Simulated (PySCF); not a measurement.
**C$_{3}$H$_{10}$B$_{2}$FN (SMILES BN(CC)CBF): density, localisation and related maps**

Input

```
{"job": {"kind": "uv", "xc": "CAM-B3LYP", "basis": "def2-SVPD", "nstates": 8, "ntriplets": 3}, "charge": 0, "multiplicity": 1}
B     -0.378752     1.440601     1.021750
N     -0.099803     0.454987     0.099664
C      1.105335     0.421522    -0.705185
C      2.115935    -0.614052    -0.208935
C     -0.963948    -0.707902    -0.061808
B     -2.508068    -0.377344     0.103819
F     -3.287470    -1.270951     0.672964
H      0.349276     2.350262     1.139241
H     -1.351548     1.333537     1.670729
H      0.843323     0.202457    -1.748720
H      1.562972     1.411456    -0.670905
H      3.021722    -0.563854    -0.808163
H      1.712553    -1.621358    -0.280089
H      2.371202    -0.413821     0.829113
H     -0.651194    -1.503171     0.627356
H     -0.822235    -1.115906    -1.073013
H     -3.026298     0.585567    -0.318803
```

Command:

```sh
OMP_NUM_THREADS=1 python probes_run.py task.json out
```

Geometry: GFN2-xTB.

Theory: CAM-B3LYP/def2-SVPD, SCF density, gas phase in PySCF 2.14.0.

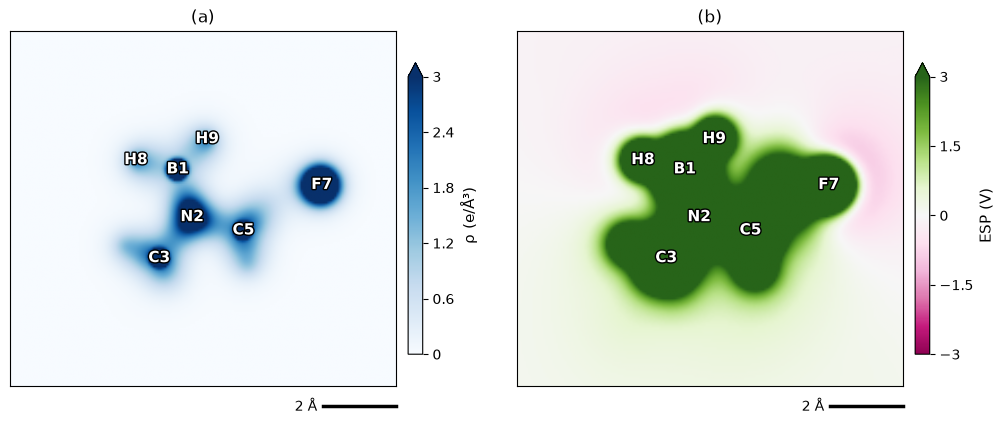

Figure 1. (a) electron density; (b) molecular electrostatic potential on the plane of atoms B1, N2 and C3.

> What does the map show?

The section cuts through B, N, C, F and H sites. B–N (1.38 Å): the density is about 2 e/Å³ at the midpoint. C–N (1.45 Å): ρ is about 2 e/Å³ halfway. B–H (1.17 Å): the density is about 1.3 e/Å³ at the midpoint. In this plane, outside the dense part of the molecule, the potential is most negative (−0.8 V) near F7.

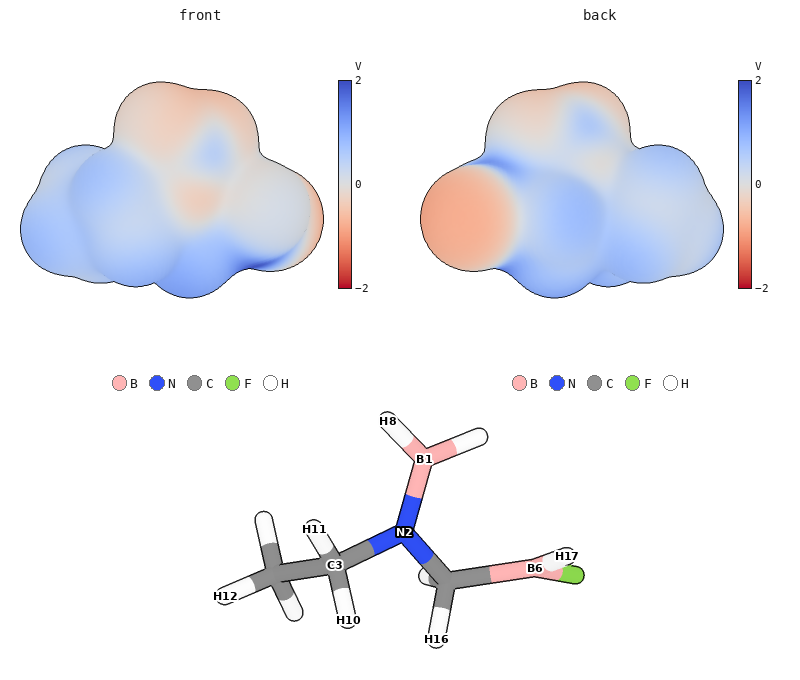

Figure 2. The molecular electrostatic potential painted on the density surface at 0.002 e/bohr³, seen from the front and from behind; the colour scale runs from red (negative) to blue (positive). The bare structure is drawn below in the same view.

> Where is the surface potential most negative and most positive?

The most negative region (about −0.8 V) lies over F7, the most positive (about +1.7 V) over B6.

> What dipole moment does the calculation give?

Its dipole moment is 2.41 D.

Time and hardware: the TDDFT CAM-B3LYP/def2-SVPD run behind this (17 atoms in its input) took 88 s of wall time on one thread of Arm Neoverse N1, with a peak memory of 1 GiB. The host was shared, so the time is rough.
